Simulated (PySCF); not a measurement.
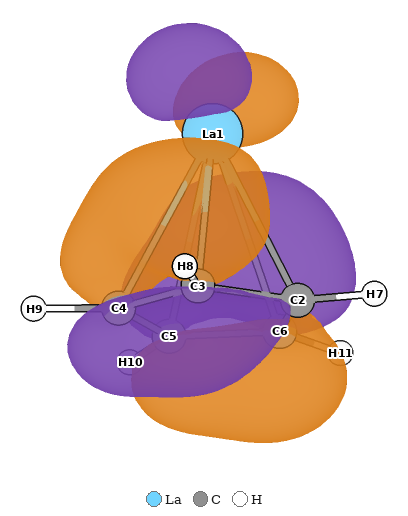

C5H5La (charge +2). The HOMO at ±0.1 Å⁻³ᐟ² (orange and purple are the two phases), seen from one side.

Core potentials replace the inner electrons of La.

Level of theory: PySCF, RKS PBE0, La def2-SVP with ECP46, C def2-SVP, H def2-SVP; non-relativistic Hamiltonian with scalar-relativistic core potentials where named; density fitting.

```xyz
11

La    0.0000    0.0000   -0.7439
C     1.2093    0.0000    1.6215
C     0.3737    1.1501    1.6215
C    -0.9783    0.7108    1.6215
C    -0.9783   -0.7108    1.6215
C     0.3737   -1.1501    1.6215
H     2.3027    0.0000    1.6794
H     0.7116    2.1900    1.6794
H    -1.8629    1.3535    1.6794
H    -1.8629   -1.3535    1.6794
H     0.7116   -2.1900    1.6794
```

### What is the character of this orbital?

It lies mainly on La1 (about 20 %), C3 (about 20 %), C6 (about 20 %), C2 (about 10 %), C4 (about 10 %) and C5 (about 10 %). It is one of a degenerate set, so its orientation is arbitrary. Its energy is −16.69 eV.

Run time: the PySCF run behind this (11 atoms in its input) needed 60 s of wall time on 2 threads of Intel Xeon Platinum 8259CL (Skylake/Cascade Lake). The host was shared with other jobs, which can slow a run.
